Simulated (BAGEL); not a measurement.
# HF/6-31G(d) (density fitting with qzvpp-jkfit, spherical functions) run of GaHSCl2 (SMILES [SH][Ga]([Cl])[Cl])

Aim: the vertical singlet–triplet gap of GaHSCl2 at HF/6-31G* (density fitting with qzvpp-jkfit, spherical functions), from 2 runs. 

The calculation is run with BAGEL 1.2.2.

4 further runs of the same task are left out: 1 that didn't finish, 3 set aside as unsound or not needed.

## Step 1: Starting point

The species is GaHSCl2 (5 atoms), meant as a singlet with charge 0. As SMILES, `[SH][Ga]([Cl])[Cl]`. The coordinates come from a PBE0-D4/def2-TZVP relaxation.

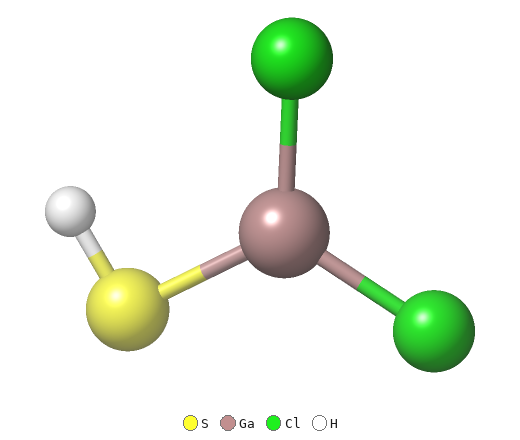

The structure, seen from a chosen angle (sulfur yellow, gallium pink, chlorine green, hydrogen white).

## Step 2: The energy at HF/6-31G(d) (density fitting with qzvpp-jkfit, spherical functions)

The input, calc.json:

```json
{ "bagel" : [

{
  "title" : "molecule",
  "basis" : "6-31gs.json",
  "df_basis" : "qzvpp-jkfit",
  "angstrom" : "true",
  "geometry" : [
    { "atom" : "S", "xyz" : [    0.072700,    1.687100,    0.391900 ] },
    { "atom" : "Ga", "xyz" : [    0.276600,   -0.453100,    0.065500 ] },
    { "atom" : "Cl", "xyz" : [    1.930400,   -1.504800,    0.876600 ] },
    { "atom" : "Cl", "xyz" : [   -1.158100,   -1.543300,   -1.063000 ] },
    { "atom" : "H", "xyz" : [   -1.071600,    1.740400,   -0.312400 ] }
  ]
},
{
  "title" : "hf"
},
{
  "title" : "print",
  "file" : "orbitals.molden",
  "orbitals" : "true"
}

]}
```

The basis set 6-31G* is read from a file made from the Basis Set Exchange's data (not shown).

Command:

```console
$ BAGEL_NUM_THREADS=1 BAGEL calc.json > calc.out
```

What it wrote:

```text
* using 1 threads per process

  ===============================================================
  ===============================================================

  *** Geometry ***

  { "atom" : "S", "xyz" : [      0.137383,      3.188157,      0.740584 ] },
  { "atom" : "Ga", "xyz" : [      0.522698,     -0.856235,      0.123777 ] },
  { "atom" : "Cl", "xyz" : [      3.647927,     -2.843660,      1.656534 ] },
  { "atom" : "Cl", "xyz" : [     -2.188492,     -2.916414,     -2.008779 ] },
  { "atom" : "H", "xyz" : [     -2.025031,      3.288879,     -0.590350 ] },

  Number of auxiliary basis functions:      668

  Since a DF basis is specified, we compute 2- and 3-index integrals:
    o Being stored without compression. Storage requirement is 0.041 GB

  Number of basis functions:       88
  Number of electrons      :       82

    * METHOD: MOLECULE                             0.38

  *** RHF ***

  === Nuclear Repulsion ===
   519.5328036978

      * DIIS with orbital gradients will be used.

  === RHF iteration (6-31gs.json) ===
      0      -3240.07269284          0.01025321           0.15
      1      -3240.15382238          0.00630149           0.13
      2      -3240.17811875          0.00103130           0.14
      3      -3240.17907922          0.00036909           0.14
      4      -3240.17923685          0.00005346           0.14
      5      -3240.17924281          0.00001614           0.13
      6      -3240.17924345          0.00000580           0.13
      7      -3240.17924356          0.00000143           0.13
      8      -3240.17924357          0.00000044           0.14
      9      -3240.17924357          0.00000017           0.13
     10      -3240.17924357          0.00000005           0.14
     11      -3240.17924357          0.00000002           0.14
     12      -3240.17924357          0.00000001           0.14
    * SCF iteration converged.

    * Permanent dipole moment:
           (    0.369472,    -0.467459,     0.131821) a.u.

    * METHOD: HF                                   2.04

    * METHOD: PRINT                                0.01

  ===============================================================
```

Run time: 2.7 s. Hardware: 1 thread of Intel Xeon 6975P-C (Granite Rapids), shared host; peak memory 0.19 GiB.

## Step 3: The triplet at the same level

The input, hf.json:

```json
{ "bagel" : [

{
  "title" : "molecule",
  "basis" : "6-31gs.json",
  "df_basis" : "qzvpp-jkfit",
  "angstrom" : true,
  "geometry" : [
    { "atom" : "S", "xyz" : [    0.072700,    1.687100,    0.391900 ] },
    { "atom" : "Ga", "xyz" : [    0.276600,   -0.453100,    0.065500 ] },
    { "atom" : "Cl", "xyz" : [    1.930400,   -1.504800,    0.876600 ] },
    { "atom" : "Cl", "xyz" : [   -1.158100,   -1.543300,   -1.063000 ] },
    { "atom" : "H", "xyz" : [   -1.071600,    1.740400,   -0.312400 ] }
  ]
},
{
  "title" : "uhf",
  "nopen" : 2
},
{
  "title" : "print",
  "file" : "orbitals.molden",
  "orbitals" : true
}

]}
```

The basis set 6-31G* is read from a file made from the Basis Set Exchange's data (not shown).

Command:

```console
$ BAGEL_NUM_THREADS=1 BAGEL hf.json > hf.out
```

What it wrote:

```text
* using 1 threads per process

  ===============================================================
  ===============================================================

  *** Geometry ***

  { "atom" : "S", "xyz" : [      0.137383,      3.188157,      0.740584 ] },
  { "atom" : "Ga", "xyz" : [      0.522698,     -0.856235,      0.123777 ] },
  { "atom" : "Cl", "xyz" : [      3.647927,     -2.843660,      1.656534 ] },
  { "atom" : "Cl", "xyz" : [     -2.188492,     -2.916414,     -2.008779 ] },
  { "atom" : "H", "xyz" : [     -2.025031,      3.288879,     -0.590350 ] },

  Number of auxiliary basis functions:      668

  Since a DF basis is specified, we compute 2- and 3-index integrals:
    o Being stored without compression. Storage requirement is 0.041 GB

  Number of basis functions:       88
  Number of electrons      :       82

    * METHOD: MOLECULE                             0.48

  *** Open-shell HF ***

  === Nuclear Repulsion ===
   519.5328036978

      * DIIS with orbital gradients will be used.

  === UHF iteration (6-31gs.json) ===
      0      -3239.84276699          0.01917832           0.51
      1      -3239.95461130          0.01063845           0.34
      2      -3239.97595731          0.00710931           0.27
      3      -3239.98360760          0.00084602           0.30
      4      -3239.98422688          0.00036928           0.27
      5      -3239.98452652          0.00011500           0.27
      6      -3239.98457957          0.00005025           0.28
      7      -3239.98459372          0.00002570           0.28
      8      -3239.98459741          0.00001204           0.29
      9      -3239.98459852          0.00000713           0.28
     10      -3239.98459896          0.00000492           0.31
     11      -3239.98459920          0.00000308           0.29
     12      -3239.98459937          0.00000201           0.28
     13      -3239.98459941          0.00000176           0.28
     14      -3239.98459944          0.00000182           0.27
     15      -3239.98459943          0.00000175           0.27
     16      -3239.98459939          0.00000121           0.28
     17      -3239.98459939          0.00000070           0.28
     18      -3239.98459938          0.00000033           0.28
     19      -3239.98459939          0.00000017           0.29
     20      -3239.98459939          0.00000011           0.28
     21      -3239.98459939          0.00000007           0.28
     22      -3239.98459939          0.00000005           0.28
     23      -3239.98459939          0.00000004           0.28
     24      -3239.98459939          0.00000004           0.28
     25      -3239.98459939          0.00000004           0.28
     26      -3239.98459939          0.00000004           0.27
     27      -3239.98459939          0.00000004           0.27
     28      -3239.98459939          0.00000003           0.27
     29      -3239.98459939          0.00000001           0.28
     30      -3239.98459939          0.00000001           0.28
    * SCF iteration converged.

    * S^2 (UHF) is 2.0183

    * Permanent dipole moment:
           (    0.483986,    -2.434771,    -0.214295) a.u.

    * METHOD: UHF                                  9.43

    * METHOD: PRINT                                0.01

  ===============================================================
```

It took 11 s on 1 thread of Intel Xeon 6975P-C (Granite Rapids), shared host; peak memory 0.19 GiB.

## Step 4: What came out

At HF/6-31G* (density fitting with qzvpp-jkfit, spherical functions):

| quantity | value |
| --- | --- |
| singlet: total energy | -3240.17924 Eh |
| singlet: dipole moment | 1.55 D |
| singlet: HOMO energy | -11.20 eV |
| singlet: LUMO energy | 1.57 eV |
| singlet: HOMO–LUMO gap | 12.78 eV |
| triplet: total energy | -3239.98460 Eh |
| triplet: dipole moment | 6.33 D |
| triplet: ⟨S²⟩ | 2.018 |
| vertical energy of the triplet above the singlet | 5.297 eV |

**Reading.** At this shape the triplet lies 5.30 eV (511 kJ/mol) above the singlet.
